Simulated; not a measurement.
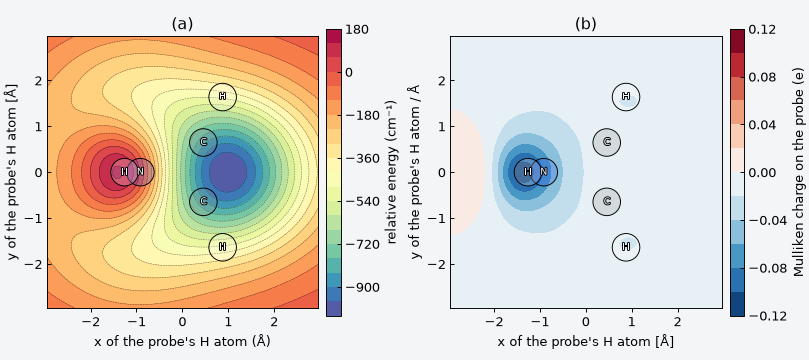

C₂H₃N (SMILES C1=CN1) with the probe H2O. The probe is moved over a plane parallel to the molecule's main plane, 2.67 Å above it. First axis: x of the probe's H atom. Second axis: y of the probe's H atom. Nothing is relaxed (molecule and probe rigid, the probe upright with H nearest the plane). Grid: 17 × 17 points; 153 points were computed and 136 follow by symmetry. Points are written as (first, second). Energies: cm⁻¹, counted from molecule and probe far apart, each relaxed in its own basis (no counterpoise correction). The restricted reference is unstable at some or all points, so the energies there are unreliable. Level of theory: RHF-MP2, frozen core/def2-SVPD.

Panel (a) is the energy and panel (b) the computed Mulliken charge on the probe on the same grid.

In the figure: filled contours, labelled circles for the molecule's atoms, projected on the plane. Between grid points the surface is interpolated.

How does the Mulliken charge on the probe vary over the map, and what is it at the lowest grid point?

Leaving out the highest fifth of the energies, it runs from −0.05 e at (−0.74 Å, −0.37 Å) to 0.02 e at (−2.59 Å, 0.00 Å). At the lowest grid point, (1.11 Å, 0.00 Å), it is −0.01 e.

Run time: the MP2/def2-SVPD run behind this (9 atoms in its input) took 15 min on one thread of Arm Neoverse V2. Command: `dft run input.yaml --threads 1 --pin off --max-ram 2560MiB --backend cpu --events-out ev --progress --plain --runs-dir out`. The host was shared, so the time is rough. The program was a development build.
